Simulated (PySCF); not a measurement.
C$_{5}$H$_{17}$NSi$_{2}$

```yaml
atoms:
  - { symbol: C, position_ang: [-2.1410, -1.2276, 0.7563] }
  - { symbol: N, position_ang: [-1.5229, -0.2797, -0.1501] }
  - { symbol: C, position_ang: [-0.0590, -0.1308, -0.1181] }
  - { symbol: C, position_ang: [0.4122, 0.0323, 1.3232] }
  - { symbol: C, position_ang: [0.6408, -1.3304, -0.7781] }
  - { symbol: Si, position_ang: [2.5313, -1.4341, -0.6513] }
  - { symbol: Si, position_ang: [0.1667, 1.5155, -1.0857] }
  - { symbol: C, position_ang: [-0.7997, 2.8895, -0.2116] }
  - { symbol: H, position_ang: [-3.2084, -1.2590, 0.5388] }
  - { symbol: H, position_ang: [-1.7469, -2.2520, 0.6806] }
  - { symbol: H, position_ang: [-2.0150, -0.8858, 1.7825] }
  - { symbol: H, position_ang: [-1.7938, -0.5116, -1.1007] }
  - { symbol: H, position_ang: [1.4366, 0.3979, 1.3390] }
  - { symbol: H, position_ang: [0.3837, -0.9155, 1.8600] }
  - { symbol: H, position_ang: [-0.2186, 0.7488, 1.8441] }
  - { symbol: H, position_ang: [0.3625, -1.3516, -1.8365] }
  - { symbol: H, position_ang: [0.2374, -2.2516, -0.3419] }
  - { symbol: H, position_ang: [2.9457, -1.7544, 0.7176] }
  - { symbol: H, position_ang: [2.9821, -2.5215, -1.5269] }
  - { symbol: H, position_ang: [3.1620, -0.1847, -1.0757] }
  - { symbol: H, position_ang: [1.5844, 1.8903, -1.1821] }
  - { symbol: H, position_ang: [-0.3602, 1.3146, -2.4444] }
  - { symbol: H, position_ang: [-1.8114, 2.5717, 0.0172] }
  - { symbol: H, position_ang: [-0.8578, 3.7722, -0.8400] }
  - { symbol: H, position_ang: [-0.3218, 3.1816, 0.7183] }
```

Geometry: GFN2-xTB.

Theory: PBE0/pcSseg-1, SCF density, gas phase, non-relativistic (PySCF).

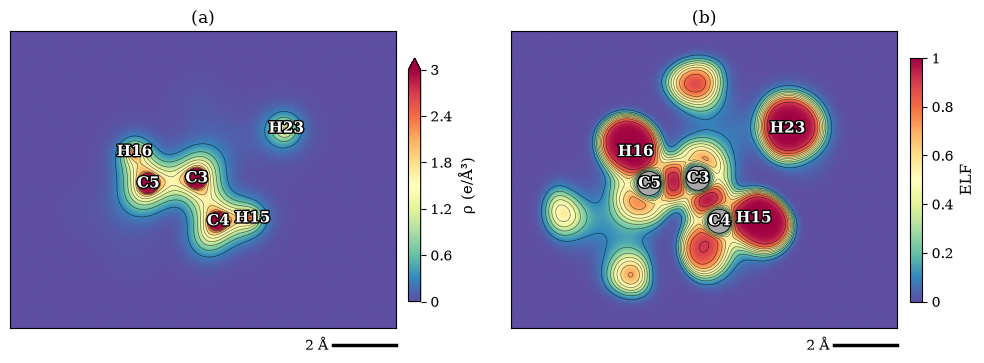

Figure 1. (a) total electron density; (b) electron localisation function on the plane of atoms C3, C5 and H16. Grey discs cover the atomic cores in the ELF map.

Question: Describe what can be read from this map.

Answer:
- The plane passes through C and H nuclei.
- C–C (1.53 Å): ρ is about 1.6 e/Å³ halfway; the ELF peaks at about 0.95 between the atoms (a shared electron pair).
- C–H (1.09 Å): ρ is about 2 e/Å³ halfway; the ELF climbs to about 1 towards the hydrogen, as it does in any bond to H; a covalent bond by its length.

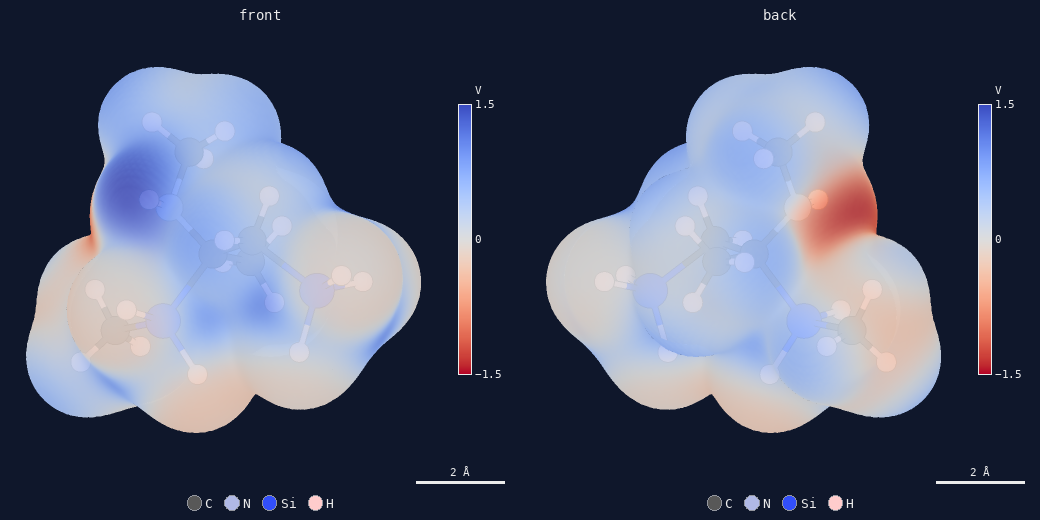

Figure 2. The electrostatic potential painted on the density surface at 0.002 e/bohr³, seen from the front and from behind; red is negative and blue positive.

Question: Which sites attract a positive test charge, and which a negative one?

Answer: A positive charge is drawn to the negative regions and a negative charge to the positive ones. The most negative region (about −1.2 V) lies over N2, the most positive (about +1.3 V) over H12. N2 is a likely acceptor of a hydrogen bond.

The PBE0/pcSseg-1 NMR shielding run behind this (25 atoms in its input) took 2 min of wall time on one thread of Arm Neoverse N1, with a peak memory of 1.1 GiB. The host was shared with other jobs, which can slow a run.
